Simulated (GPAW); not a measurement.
# A 8-layer slab of Mo(100) in an electric field

Aim: the dipole that a field along the normal induces in a 8-layer slab of Mo(100).

Method: GPAW, PAW setups; slab in vacuum, relaxation, in the first sound run; inputs show where later runs differ, in GPAW 26.7.0.

**1. Starting point**

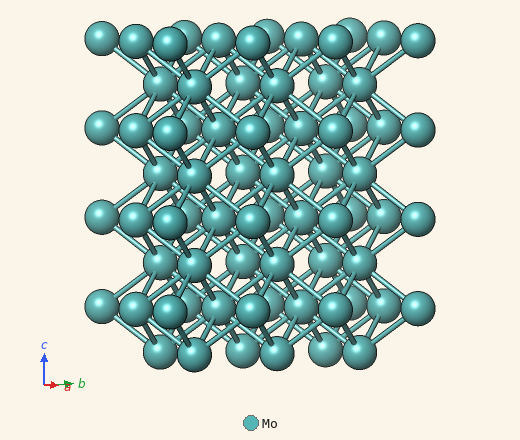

The starting structure, seen from the side, with the c axis up (molybdenum teal). 2×3×1 cells are drawn. Some periodic images of atoms are drawn too.

The cell holds 8 atoms: 8 Mo. Cell: a = 3.150 Å, b = 3.150 Å, c = 25.025 Å, α = 90.0°, β = 90.0°, γ = 90.0°. Vacuum lies along c.

**2. Relaxing the atoms**

Forces are removed first; all later runs use this geometry. The lowest 4 atoms are held at bulk positions and keep their forces.

File run.py:

```python
import json
import numpy as np
from ase import Atoms
from ase.constraints import FixAtoms
from ase.optimize import BFGS
from gpaw import GPAW, PW

slab = Atoms(
    ['Mo', 'Mo', 'Mo', 'Mo', 'Mo', 'Mo', 'Mo', 'Mo'],
    positions=[
        [1.57500, 1.57500, 7.00000],
        [0.00000, 0.00000, 8.57500],
        [1.57500, 1.57500, 10.15000],
        [0.00000, 0.00000, 11.72500],
        [1.57500, 1.57500, 13.30000],
        [0.00000, 0.00000, 14.87500],
        [1.57500, 1.57500, 16.45000],
        [0.00000, 0.00000, 18.02500]],
    cell=[[3.15, 0.0, 0.0], [0.0, 3.15, 0.0], [0.0, 0.0, 25.025]],
    pbc=[True, True, False])

slab.calc = GPAW(mode=PW(400), xc='PBE', kpts={'size': (10, 10, 1), 'gamma': True},
                 occupations={'name': 'fermi-dirac', 'width': 0.1}, nbands='160%',
                 convergence={'density': 1e-05}, maxiter=200,
                 poissonsolver={'dipolelayer': 'xy'},
                 symmetry={'tolerance': 1e-3, 'extra_ids': [1, 1, 1, 1, 0, 0, 0, 0]}, txt='slab.txt')
result = {}
slab.set_constraint(FixAtoms([0, 1, 2, 3]))
path = []
opt = BFGS(slab, maxstep=0.2)
opt.attach(lambda: path.append((slab.get_potential_energy(), slab.positions.tolist(), slab.get_forces().tolist())))
result['relaxed'] = bool(opt.run(fmax=0.03, steps=40))
result['path'] = path
energy = slab.get_potential_energy()
fermi = slab.calc.get_fermi_level()
v = slab.calc.get_electrostatic_potential().mean((0, 1)) - fermi
n = slab.calc.get_pseudo_density().mean((0, 1))
L = slab.cell[2, 2]
z = np.arange(len(v)) * L / len(v)
low, high = slab.positions[:, 2].min(), slab.positions[:, 2].max()
below, above = np.interp([low - 4.8, high + 4.8], z, v)
slopes = [np.interp(x, z, np.gradient(v, z)) for x in (low - 4.8, high + 4.8)]
eps = np.array([[slab.calc.get_eigenvalues(k, s) for k in range(len(slab.calc.get_ibz_k_points()))]
                for s in range(slab.calc.get_number_of_spins())]) - fermi
top, bottom = eps[eps < 0].max(), eps[eps > 0].min()
dipole = slab.get_dipole_moment()[2]
print(f'energy {energy:.4f} eV, Fermi level {fermi:.4f} eV, dipole {dipole:.5f} e A')
print(f'potential 4.8 A off the faces, from the Fermi level: lower {below:.4f} eV, upper {above:.4f} eV')
print(f'slope of the potential there: lower {slopes[0]:.5f}, upper {slopes[1]:.5f} eV/A')
print(f'nearest levels on the mesh: {top:.4f} and {bottom:.4f} eV')
print('magnetic moment', round(slab.get_magnetic_moment(), 3))
result.update(energy=energy, fermi=fermi, dipole=dipole, below=below, above=above, slopes=slopes, edges=[top, bottom],
              z=z.tolist(), v=v.tolist(), n=n.tolist(), positions=slab.positions.tolist(),
              forces=slab.get_forces(apply_constraint=False).tolist(), moments=slab.get_magnetic_moments().tolist())
json.dump(result, open('result.json', 'w'))
```

Run with:

```
$ OMP_NUM_THREADS=1 OPENBLAS_NUM_THREADS=1 python run.py
```

The log of the run:

```text
Step          Energy          fmax
BFGS:    0      -85.739625        1.391378
BFGS:    1      -85.789780        1.166172
BFGS:    2      -85.872991        0.554752
BFGS:    3      -85.881963        0.228183
BFGS:    4      -85.883151        0.182058
BFGS:    5      -85.885081        0.061662
BFGS:    6      -85.885161        0.031099
BFGS:    7      -85.885198        0.028374
energy -85.7546 eV, Fermi level 4.9038 eV, dipole 0.00316 e A
potential 4.8 A off the faces, from the Fermi level: lower 3.9019 eV, upper 3.8482 eV
slope of the potential there: lower -0.00263, upper 0.00247 eV/A
nearest levels on the mesh: -0.0071 and 0.0061 eV
magnetic moment 0.0
```

It took 36 min on 1 thread of Arm Neoverse V2, shared host; peak memory 0.38 GiB.

The steps of the relaxation:

```
step  energy less that of the first step (eV)  largest force (eV/Å)
   1                                   0.0000                1.3914
   2                                  -0.0512                1.1662
   3                                  -0.1385                0.5548
   4                                  -0.1468                0.2282
   5                                  -0.1482                0.1821
   6                                  -0.1507                0.0617
   7                                  -0.1507                0.0311
   8                                  -0.1507                0.0284
```

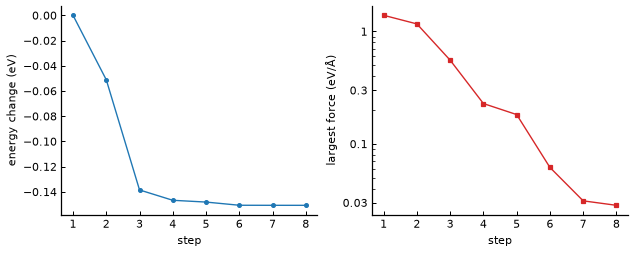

Energy and largest force along the relaxation.

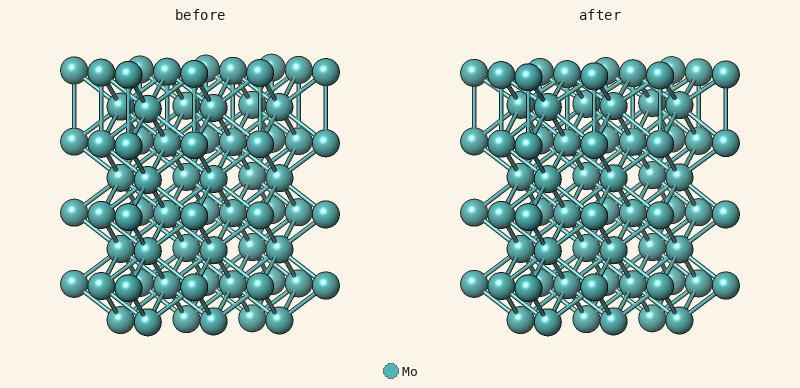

The structure before and after the relaxation, drawn at the same scale.

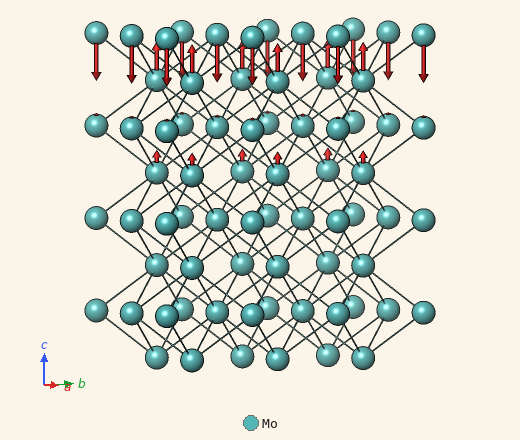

Displacements in the relaxation, exaggerated; the longest in the cell stands for 0.11 Å. 2×3×1 cells are drawn. Some periodic images of atoms are drawn too.

The atoms that moved most (Å):

```csv
atom,dx,dy,dz,length
Mo8,0.000,0.000,-0.107,0.107
Mo7,0.000,0.000,0.082,0.082
Mo5,0.000,0.000,0.037,0.037
Mo6,0.000,0.000,0.008,0.008
```

Final coordinates:

```
Mo
1.0
     3.15000    0.00000    0.00000
     0.00000    3.15000    0.00000
     0.00000    0.00000   25.02500
Mo
8
Cartesian
  1.5750 1.5750 7.0000
  0.0000 0.0000 8.5750
  1.5750 1.5750 10.1500
  0.0000 0.0000 11.7250
  1.5750 1.5750 13.3371
  0.0000 0.0000 14.8831
  1.5750 1.5750 16.5318
  0.0000 0.0000 17.9180
```

Numbers from this step:

```
dipole along the normal                    : 0.003159 e·Å
levels nearest the Fermi level on the mesh : -0.007133, 0.006125 eV from the Fermi level
upper work function                        : 3.848 eV
lower work function                        : 3.902 eV
```

The electrostatic potential energy of an electron (without an applied field's), less the Fermi level, planar mean oscillates, so the rows of the table below give means over windows of 1.56 Å about each position, cut where the curve ends. Its maxima inside the range that stand out by 2 % of the span (Å: eV): 7.8: -7.36, 9.4: -7.90, 10.9: -7.76, 12.5: -7.22, 14.1: -8.23, 15.7: -6.82, 17.2: -10.7. Its minima: 7.0: -19.0, 8.6: -19.6, 10.1: -19.7, 11.7: -19.5, 13.3: -19.6, 14.9: -19.6, 16.6: -19.8, 17.9: -19.3.

Electrostatic potential energy of an electron (without an applied field's), less the Fermi level, planar mean against z; means over each step:

```csv
z (Å),"electrostatic potential energy of an electron (without an applied field's), less the Fermi level, planar mean (eV)"
0.78,3.90
2.34,3.90
3.90,3.83
5.46,1.92
7.02,-12.3
8.58,-13.4
10.14,-13.5
11.70,-13.4
13.26,-13.4
14.82,-13.4
16.38,-13.6
17.94,-13.0
19.50,2.10
21.06,3.79
22.62,3.85
24.18,3.85
```

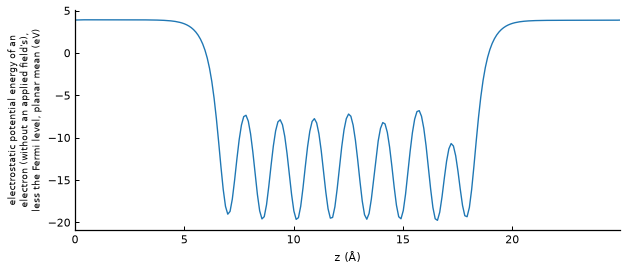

Electrostatic potential energy of an electron (without an applied field's), less the Fermi level, planar mean against z.

The pseudo valence density, planar mean oscillates, so the rows of the table below give means over windows of 2.5 Å about each position, cut where the curve ends. Its maxima inside the range that stand out by 2 % of the span (Å: e/Å³): 7.1: 1.39, 8.6: 1.45, 10.2: 1.43, 11.7: 1.45, 13.3: 1.46, 14.8: 1.43, 16.5: 1.45, 17.9: 1.46. Its minima: 7.7: 0.500, 9.4: 0.482, 10.8: 0.500, 12.5: 0.460, 14.2: 0.511, 15.6: 0.442, 17.3: 0.640.

The pseudo valence density, planar mean by z; means over each step:

```csv
z (Å),"pseudo valence density, planar mean (e/Å³)"
0.0,1.5e-6
2.5,1.6e-4
5.0,0.0392
7.5,0.903
10.0,0.822
12.5,0.969
15.0,0.794
17.5,0.956
20.0,0.0319
22.5,1.2e-4
```

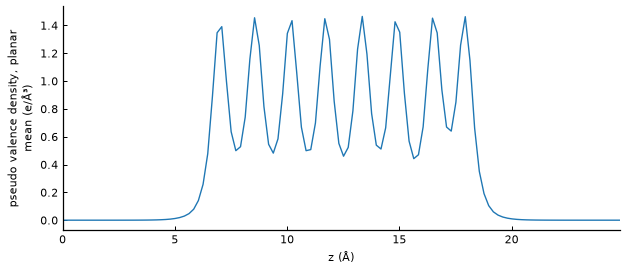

Pseudo valence density, planar mean against z.

The relaxation lowered the energy of the cell by 0.151 eV (energies extrapolated to zero smearing; the optimiser's log prints free energies). The largest force left on a free atom is 0.028 eV/Å.

**3. Plane waves, PBE**

The work function is the vacuum plateau of the electrostatic potential less the Fermi level; a dipole layer lets the two faces have plateaus of their own.

This step: GPAW, PAW setups; slab in vacuum (GPAW 26.7.0).

run.py, as its differences from that of step 2:

```diff
@@ -3,4 +3,2 @@
 from ase import Atoms
-from ase.constraints import FixAtoms
-from ase.optimize import BFGS
 from gpaw import GPAW, PW
@@ -14,6 +12,6 @@
         [0.00000, 0.00000, 11.72500],
-        [1.57500, 1.57500, 13.30000],
-        [0.00000, 0.00000, 14.87500],
-        [1.57500, 1.57500, 16.45000],
-        [0.00000, 0.00000, 18.02500]],
+        [1.57500, 1.57500, 13.33707],
+        [0.00000, -0.00000, 14.88307],
+        [1.57500, 1.57500, 16.53178],
+        [0.00000, 0.00000, 17.91796]],
     cell=[[3.15, 0.0, 0.0], [0.0, 3.15, 0.0], [0.0, 0.0, 25.025]],
@@ -25,10 +23,4 @@
                  poissonsolver={'dipolelayer': 'xy'},
-                 symmetry={'tolerance': 1e-3, 'extra_ids': [1, 1, 1, 1, 0, 0, 0, 0]}, txt='slab.txt')
+                 symmetry={'tolerance': 1e-3}, txt='slab.txt')
 result = {}
-slab.set_constraint(FixAtoms([0, 1, 2, 3]))
-path = []
-opt = BFGS(slab, maxstep=0.2)
-opt.attach(lambda: path.append((slab.get_potential_energy(), slab.positions.tolist(), slab.get_forces().tolist())))
-result['relaxed'] = bool(opt.run(fmax=0.03, steps=40))
-result['path'] = path
 energy = slab.get_potential_energy()
```

The log of the run:

```text
energy -85.7546 eV, Fermi level 4.9038 eV, dipole 0.00293 e A
potential 4.8 A off the faces, from the Fermi level: lower 3.9016 eV, upper 3.8482 eV
slope of the potential there: lower -0.00250, upper 0.00239 eV/A
nearest levels on the mesh: -0.0072 and 0.0061 eV
magnetic moment 0.0
```

The job ended after 8.9 min (1 thread; peak memory 0.37 GiB).

Numbers from this step:

| Quantity | Value |
| --- | --- |
| dipole along the normal | 0.002928 e·Å |
| levels nearest the Fermi level on the mesh | -0.007162, 0.006114 eV from the Fermi level |

The electrostatic potential energy of an electron (without an applied field's), less the Fermi level, planar mean oscillates, so the rows of the table below give means over windows of 1.56 Å about each position, cut where the curve ends. Its maxima inside the range that stand out by 2 % of the span (Å: eV): 7.8: -7.36, 9.4: -7.90, 10.9: -7.76, 12.5: -7.22, 14.1: -8.23, 15.7: -6.82, 17.2: -10.7. Its minima: 7.0: -19.0, 8.6: -19.6, 10.1: -19.7, 11.7: -19.5, 13.3: -19.6, 14.9: -19.6, 16.6: -19.8, 17.9: -19.3.

Electrostatic potential energy of an electron (without an applied field's), less the Fermi level, planar mean against z; means over each step:

(Unchanged from step 2.)

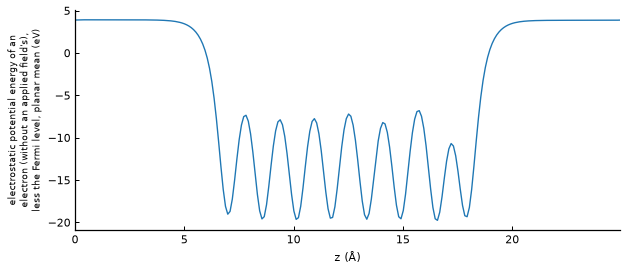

Electrostatic potential energy of an electron (without an applied field's), less the Fermi level, planar mean against z.

The pseudo valence density, planar mean oscillates, so the rows of the table below give means over windows of 2 Å about each position, cut where the curve ends. Its maxima inside the range that stand out by 2 % of the span (Å: e/Å³): 7.1: 1.39, 8.6: 1.45, 10.2: 1.43, 11.7: 1.45, 13.3: 1.46, 14.8: 1.43, 16.5: 1.45, 17.9: 1.46. Its minima: 7.7: 0.500, 9.4: 0.482, 10.8: 0.500, 12.5: 0.460, 14.2: 0.511, 15.6: 0.442, 17.3: 0.640.

Table of pseudo valence density, planar mean by z; means over each step:

| z (Å) | pseudo valence density, planar mean (e/Å³) |
| --- | --- |
| 2 | 3.9e-5 |
| 4 | 0.00280 |
| 6 | 0.354 |
| 8 | 0.946 |
| 10 | 0.829 |
| 12 | 0.840 |
| 14 | 0.987 |
| 16 | 0.898 |
| 18 | 0.766 |
| 20 | 0.0208 |
| 22 | 2.6e-4 |
| 24 | 3.9e-6 |

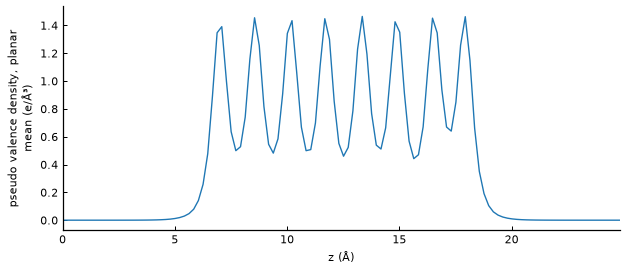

Pseudo valence density, planar mean, plotted against z.

Force by atom:

```csv
atom,x (eV/Å),y (eV/Å),z (eV/Å),size
Mo1,0.00,0.00,1.43,1.43
Mo2,0.00,0.00,-1.48,1.48
Mo3,0.00,0.00,0.21,0.21
Mo4,0.00,0.00,-0.10,0.10
Mo5,0.00,0.00,-0.02,0.02
Mo6,0.00,0.00,0.00,0.00
Mo7,0.00,0.00,-0.01,0.01
Mo8,0.00,0.00,-0.03,0.03
```

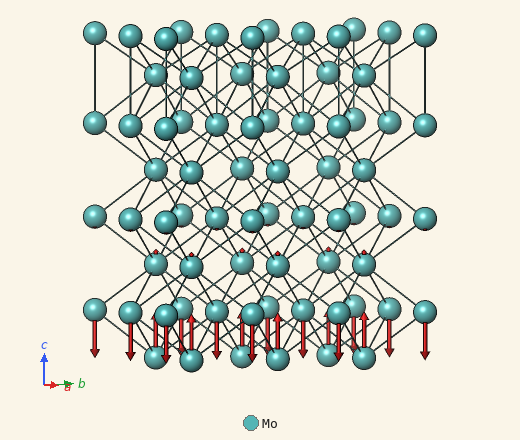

Force as arrows, the longest 1.48 eV/Å. 2×3×1 cells are drawn. Some periodic images of atoms are drawn too.

The potential is flat to 0.002 eV/Å where it is read, so the vacuum is wide enough.

**4. Field on**

A uniform field along the normal polarises the slab; the atoms stay fixed, so this is the electronic response alone.

run.py, as its differences from that of step 3:

```diff
@@ -4,2 +4,3 @@
 from gpaw import GPAW, PW
+from gpaw.external import ConstantElectricField
 
@@ -23,2 +24,3 @@
                  poissonsolver={'dipolelayer': 'xy'},
+                 external=ConstantElectricField(-0.2, [0, 0, 1]),
                  symmetry={'tolerance': 1e-3}, txt='slab.txt')
```

The log of the run:

```text
energy -85.7707 eV, Fermi level 4.9056 eV, dipole -0.16437 e A
potential 4.8 A off the faces, from the Fermi level: lower 2.3719 eV, upper 5.3684 eV
slope of the potential there: lower -0.00190, upper 0.00411 eV/A
nearest levels on the mesh: -0.0071 and 0.0059 eV
magnetic moment 0.0
```

Elapsed: 16 min, on 1 thread; peak memory 0.67 GiB.

Numbers from this step:

```
dipole along the normal                                         : -0.1644 e·Å
levels nearest the Fermi level on the mesh                      : -0.007147, 0.005853 eV from the Fermi level
potential below the slab, the applied field's own ramp left out : 2.372 eV from the Fermi level
potential above the slab, the applied field's own ramp left out : 5.368 eV from the Fermi level
```

The electrostatic potential energy of an electron (without an applied field's), less the Fermi level, planar mean oscillates, so the rows of the table below give means over windows of 1.56 Å about each position, cut where the curve ends. Its maxima inside the range that stand out by 2 % of the span (Å: eV): 7.8: -8.30, 9.4: -8.52, 10.9: -8.07, 12.5: -7.22, 14.1: -7.91, 15.7: -6.17, 17.2: -9.76, 23.9: 5.37. Its minima: 7.0: -20.1, 8.6: -20.4, 10.1: -20.1, 11.7: -19.7, 13.3: -19.5, 14.9: -19.1, 16.6: -19.0, 17.9: -18.3.

Electrostatic potential energy of an electron (without an applied field's), less the Fermi level, planar mean against z; means over each step:

```csv
z (Å),"electrostatic potential energy of an electron (without an applied field's), less the Fermi level, planar mean (eV)"
0.78,2.55
2.34,2.37
3.90,2.32
5.46,0.517
7.02,-13.4
8.58,-14.2
10.14,-14.0
11.70,-13.5
13.26,-13.2
14.82,-13.0
16.38,-12.8
17.94,-11.9
19.50,3.49
21.06,5.30
22.62,5.37
24.18,5.27
```

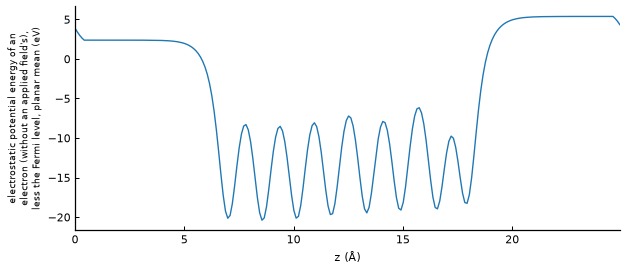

Electrostatic potential energy of an electron (without an applied field's), less the Fermi level, planar mean, plotted against z.

Force by atom:

```csv
atom,x (eV/Å),y (eV/Å),z (eV/Å),size
Mo1,0.00,0.00,1.43,1.43
Mo2,0.00,0.00,-1.48,1.48
Mo3,0.00,0.00,0.21,0.21
Mo4,0.00,0.00,-0.10,0.10
Mo5,0.00,0.00,-0.02,0.02
Mo6,0.00,0.00,0.00,0.00
Mo7,0.00,0.00,-0.01,0.01
Mo8,0.00,0.00,-0.03,0.03
```

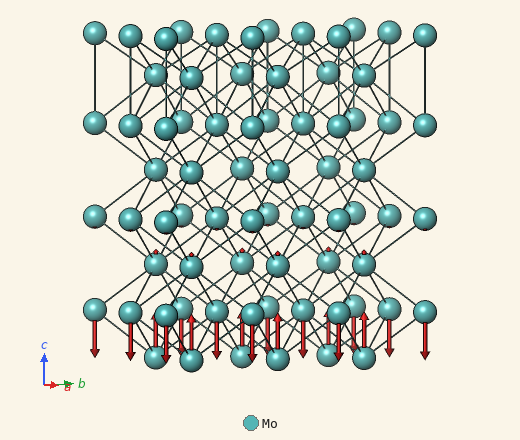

Force as arrows, the longest 1.48 eV/Å. 2×3×1 cells are drawn. Some periodic images of atoms are drawn too.

The dipole is now -0.164 e Å, against 0.0029 in the run without a field.

**5. Field on**

run.py, as its differences from that of step 4:

```diff
@@ -24,3 +24,3 @@
                  poissonsolver={'dipolelayer': 'xy'},
-                 external=ConstantElectricField(-0.2, [0, 0, 1]),
+                 external=ConstantElectricField(-0.1, [0, 0, 1]),
                  symmetry={'tolerance': 1e-3}, txt='slab.txt')
```

The log of the run:

```text
energy -85.7585 eV, Fermi level 4.9056 eV, dipole -0.08076 e A
potential 4.8 A off the faces, from the Fermi level: lower 3.1342 eV, upper 4.6065 eV
slope of the potential there: lower -0.00221, upper 0.00317 eV/A
nearest levels on the mesh: -0.0072 and 0.0059 eV
magnetic moment 0.0
```

It took 16 min on 1 thread; peak memory 0.67 GiB.

Numbers from this step:

```
dipole along the normal                                         : -0.08076 e·Å
levels nearest the Fermi level on the mesh                      : -0.007172, 0.005882 eV from the Fermi level
potential below the slab, the applied field's own ramp left out : 3.134 eV from the Fermi level
potential above the slab, the applied field's own ramp left out : 4.606 eV from the Fermi level
```

The electrostatic potential energy of an electron (without an applied field's), less the Fermi level, planar mean oscillates, so the rows of the table below give means over windows of 1.56 Å about each position, cut where the curve ends. Its maxima inside the range that stand out by 2 % of the span (Å: eV): 7.8: -7.83, 9.4: -8.21, 10.9: -7.92, 12.5: -7.22, 14.1: -8.07, 15.7: -6.49, 17.2: -10.2, 24.1: 4.61. Its minima: 7.0: -19.6, 8.6: -20.0, 10.1: -19.9, 11.7: -19.6, 13.3: -19.6, 14.9: -19.3, 16.6: -19.4, 17.9: -18.8.

Electrostatic potential energy of an electron (without an applied field's), less the Fermi level, planar mean against z; means over each step:

```csv
z (Å),"electrostatic potential energy of an electron (without an applied field's), less the Fermi level, planar mean (eV)"
0.78,3.22
2.34,3.13
3.90,3.07
5.46,1.22
7.02,-12.9
8.58,-13.8
10.14,-13.8
11.70,-13.5
13.26,-13.3
14.82,-13.2
16.38,-13.2
17.94,-12.4
19.50,2.80
21.06,4.54
22.62,4.61
24.18,4.56
```

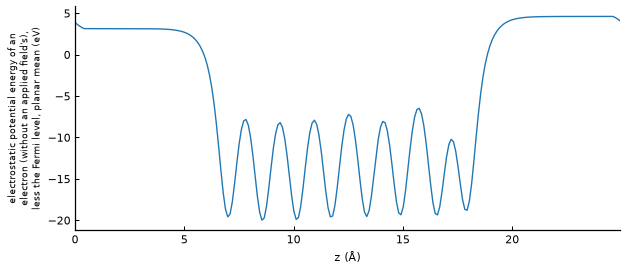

Electrostatic potential energy of an electron (without an applied field's), less the Fermi level, planar mean, plotted against z.

Force by atom:

| atom | x (eV/Å) | y (eV/Å) | z (eV/Å) | size |
| --- | --- | --- | --- | --- |
| Mo1 | 0.00 | 0.00 | 1.43 | 1.43 |
| Mo2 | 0.00 | 0.00 | -1.48 | 1.48 |
| Mo3 | 0.00 | 0.00 | 0.21 | 0.21 |
| Mo4 | 0.00 | 0.00 | -0.10 | 0.10 |
| Mo5 | 0.00 | 0.00 | -0.02 | 0.02 |
| Mo6 | 0.00 | 0.00 | 0.00 | 0.00 |
| Mo7 | 0.00 | 0.00 | -0.01 | 0.01 |
| Mo8 | 0.00 | 0.00 | -0.02 | 0.02 |

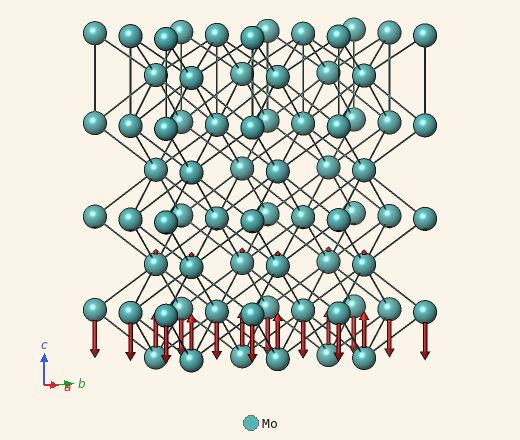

Force as arrows, the longest 1.48 eV/Å. 2×3×1 cells are drawn. Some periodic images of atoms are drawn too.

The dipole is now -0.0808 e Å, against 0.0029 in the run without a field.

[end of part 1 of 2]

[Logs are printed without paths, hosts, clocks, repeated set-up lines and the standing remarks that a program may print on its own settings, such as how far it seeks lower states.]

[Hosts, paths, dates, database ids (printed as entryN), source tags and the programs' standing remarks are cut or masked in the printed files.]
